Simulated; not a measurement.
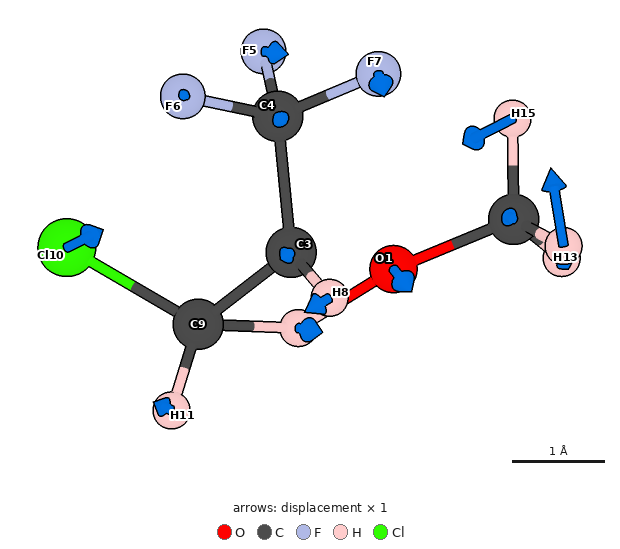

A saddle-point search of C4H6ClF3O (coarse preliminary run). The starting structure is drawn; blue arrows show the displacements, at their true length. The two geometries are superimposed by the best rigid fit.

A ball-and-stick model, seen at a tilt.

The reaction that was planned forms O1–H12 and breaks O1–C3, C9–H12 (atoms numbered from 1 in input order).

Method: RKS PBE0-D4/def2-SVP.

> Which element moves most?

Hydrogen: up to 0.99 Å, against 0.64 Å for chlorine.

> What happened in the run?

An H atom moves most after the best rigid fit: 0.99 Å. By element the largest moves are H 0.99 Å, Cl 0.64 Å, O 0.50 Å, F 0.39 Å, C 0.23 Å. Some distances before and after: C–O 1.638 → 1.769 Å, H–O 1.297 → 1.185 Å, C–H 1.390 → 1.492 Å, C–C 1.490 → 1.423 Å. Among the angles between lasting bonds that change: C–C–H 114.0° → 117.3°, C–C–C 122.7° → 125.8°, O–C–H 111.5° → 109.1°. Among other motions, groups turn about C–O by about 75°. The search converged after 48 steps with a largest force component of 0.0095 eV/Å and a curvature of −24.62 eV/Å² along the mode that it followed.

Cost: the run behind this (15 atoms in its input) took 3.5 min (wall time) on one NVIDIA H100 GPU, with 2 threads (processor not recorded). The GPU was shared, and the program was a development build.
